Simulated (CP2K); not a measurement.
# BPH6 (SMILES [BH3-][PH3+]) at AM1

What is the vertical electron affinity of BPH6 at AM1? 

The results are computed with CP2K 2026.2.

3 further runs of the same task are left out: 1 that didn't finish, 2 set aside as unsound or not needed.

## 1. The system as given

BPH6 has 8 atoms, charge 0, and is taken as a singlet. As SMILES, `[BH3-][PH3+]`. Geometry: relaxed at PBE0-D4/def2-TZVP.

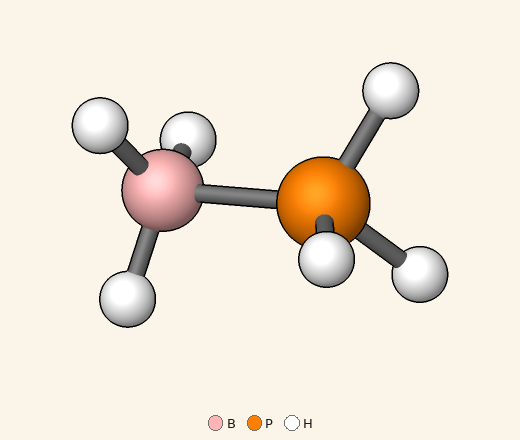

Viewed from a chosen angle; boron pink, phosphorus orange, hydrogen white.

## 2. The energy at AM1

Input file job.inp:

```
&GLOBAL
  PROJECT job
  RUN_TYPE ENERGY
  PRINT_LEVEL MEDIUM
&END GLOBAL
&FORCE_EVAL
  METHOD Quickstep
  &DFT
    CHARGE 0
    MULTIPLICITY 1
    &QS
      METHOD AM1
      EPS_DEFAULT 1.0E-10
      &SE
        &COULOMB
          CUTOFF [angstrom] 50
          RC_RANGE [angstrom] 0
        &END COULOMB
        &EXCHANGE
          CUTOFF [angstrom] 50
          RC_RANGE [angstrom] 0
        &END EXCHANGE
      &END SE
    &END QS
    # isolated system
    &POISSON
      PERIODIC NONE
      POISSON_SOLVER ANALYTIC
    &END POISSON
    # SCF settings
    &SCF
      SCF_GUESS ATOMIC
      EPS_SCF 1.0E-07
      MAX_SCF 50
      &OT ON
        MINIMIZER DIIS
        PRECONDITIONER FULL_ALL
      &END OT
      &OUTER_SCF
        EPS_SCF 1.0E-07
        MAX_SCF 5
      &END OUTER_SCF
    &END SCF
    &PRINT
      &MOMENTS
        PERIODIC F
        REFERENCE COM
        MAX_MOMENT 1
      &END MOMENTS
      &MO_CUBES
        NLUMO 3
        NHOMO -1
        WRITE_CUBE F
      &END MO_CUBES
      &HIRSHFELD OFF
      &END HIRSHFELD
    &END PRINT
  &END DFT
  &SUBSYS
    &CELL
      ABC [angstrom] 19.5 18.6 19.3
      PERIODIC NONE
    &END CELL
    &COORD
      B      9.129050     9.572700     8.690600
      P     10.119050     9.163900    10.272300
      H      7.991750     9.688600     9.084500
      H      9.317350     8.615300     7.976600
      H      9.629650    10.599700     8.294700
      H     10.103950    10.101200    11.323400
      H     11.508250     8.965200    10.151700
      H      9.774350     8.000300    10.987200
    &END COORD
  &END SUBSYS
&END FORCE_EVAL
```

The run is started by

```sh
OMP_NUM_THREADS=1 cp2k.psmp -i job.inp -o job.out
```

Log:

```text
CP2K| version string:                                       CP2K version 2026.2
[...]
 GLOBAL| Method name                                                        CP2K
[...]
 GLOBAL| Run type                                                         ENERGY
[...]
                             - Atoms:                                          8
[...]
                             - Spherical basis functions:                     14
[...]
 Number of electrons:                                                         14
[...]
     1 OT DIIS     0.15E+00    0.0     0.38018142        -7.7657163871 -7.77E+00
[...]
     7 OT DIIS     0.15E+00    0.0     0.00000002       -10.2187575939 -8.65E-13
  *** SCF run converged in     7 steps ***
  Core-core repulsion energy [eV]:                            494.38585838314009
  Core Hamiltonian energy [eV]:                              -374.79516495418960
  Two-electron integral energy [eV]:                         -795.31445770547475
  Electronic energy [eV]:                                    -772.45239380692703
  Total energy [eV]:                                         -278.06653542378689
  Atomic reference energy [eV]:                               279.25033435722520
  Heat of formation [kcal/mol]:                                27.29905409080403
[...]
 SE_DIPOLE| Moment [Debye]         -2.44316191       1.00900704      -3.90353684
 SE_DIPOLE| Derivative [a.u.]       0.00000000       0.00000000       0.00000000
 *** WARNING in qs_scf_post_se.F:140 :: Printing of MO cube files not ***
 *** implemented for Semi-Empirical method.                           ***
 ENERGY| Total FORCE_EVAL ( QS ) energy [hartree]            -10.218757593865984
[...]
```

Wall time 0.69 s (1 thread of Arm Neoverse V1, shared host).

## 3. The doublet anion, same level

Input file job.inp:

```
&GLOBAL
 PROJECT job
 RUN_TYPE ENERGY
 PRINT_LEVEL MEDIUM
&END GLOBAL
&FORCE_EVAL
 METHOD QS
 &DFT
  CHARGE -1
  MULTIPLICITY 2
  UKS T
  &QS
   METHOD AM1
   EPS_DEFAULT 1.0E-10
   &SE
    &COULOMB
     CUTOFF [angstrom] 50
     RC_RANGE [angstrom] 0
    &END COULOMB
    &EXCHANGE
     CUTOFF [angstrom] 50
     RC_RANGE [angstrom] 0
    &END EXCHANGE
   &END SE
  &END QS
  &POISSON
   PERIODIC NONE
   POISSON_SOLVER ANALYTIC
  &END POISSON
  &SCF
   SCF_GUESS ATOMIC
   EPS_SCF 1.0E-07
   MAX_SCF 50
   &OT
    MINIMIZER DIIS
    PRECONDITIONER FULL_ALL
   &END OT
   &OUTER_SCF
    EPS_SCF 1.0E-07
    MAX_SCF 5
   &END OUTER_SCF
  &END SCF
  &PRINT
   &MOMENTS
    PERIODIC F
    REFERENCE COM
    MAX_MOMENT 1
   &END MOMENTS
   &MO_CUBES
    NLUMO 3
    NHOMO -1
    WRITE_CUBE F
   &END MO_CUBES
   &HIRSHFELD OFF
   &END HIRSHFELD
  &END PRINT
 &END DFT
 &SUBSYS
  &CELL
   ABC 19.5 18.6 19.3
   PERIODIC NONE
  &END CELL
  &COORD
   B      9.129050     9.572700     8.690600
   P     10.119050     9.163900    10.272300
   H      7.991750     9.688600     9.084500
   H      9.317350     8.615300     7.976600
   H      9.629650    10.599700     8.294700
   H     10.103950    10.101200    11.323400
   H     11.508250     8.965200    10.151700
   H      9.774350     8.000300    10.987200
  &END COORD
 &END SUBSYS
&END FORCE_EVAL
```

The run is started by

```sh
OMP_NUM_THREADS=1 cp2k.psmp -i job.inp -o job.out
```

Log:

```text
CP2K| version string:                                       CP2K version 2026.2
[...]
 GLOBAL| Method name                                                        CP2K
[...]
 GLOBAL| Run type                                                         ENERGY
[...]
                             - Atoms:                                          8
[...]
                             - Spherical basis functions:                     14
[...]
 Number of electrons:                                                          8
[...]
     1 OT DIIS     0.15E+00    0.0     0.19030428        -7.7555852099 -7.76E+00
[...]
     9 OT DIIS     0.15E+00    0.0     0.00000007       -10.2405590549 -5.72E-12
  *** SCF run converged in     9 steps ***
  Core-core repulsion energy [eV]:                            494.38585838314009
  Core Hamiltonian energy [eV]:                              -392.64739242809219
  Two-electron integral energy [eV]:                         -760.79649860917323
  Electronic energy [eV]:                                    -773.04564173267875
  Total energy [eV]:                                         -278.65978334953866
  Atomic reference energy [eV]:                               279.25033435722520
  Heat of formation [kcal/mol]:                                13.61843083891716
[...]
 SE_DIPOLE| Moment [Debye]         -1.17495569       0.48510408      -1.87824755
 SE_DIPOLE| Derivative [a.u.]       0.00000000       0.00000000       0.00000000
 *** WARNING in qs_scf_post_se.F:140 :: Printing of MO cube files not ***
 *** implemented for Semi-Empirical method.                           ***
 ENERGY| Total FORCE_EVAL ( QS ) energy [hartree]            -10.240559054933861
[...]
```

It took 1.1 s on 1 thread of Arm Neoverse V1, shared host.

## 4. What came out

At AM1:

| quantity | value |
| --- | --- |
| singlet BPH6: total energy | -10.21876 Eh |
| singlet BPH6: dipole moment | 4.71 D |
| singlet BPH6: heat of formation | 27.3 kcal/mol |
| doublet anion: total energy | -10.24056 Eh |
| doublet anion: heat of formation | 13.6 kcal/mol |
| vertical electron affinity (to the doublet anion) | 0.593 eV |

**Reading.** At fixed nuclei the extra electron is bound by 0.59 eV (13.7 kcal/mol). A minimal valence basis can't be trusted even for the sign of an electron affinity.
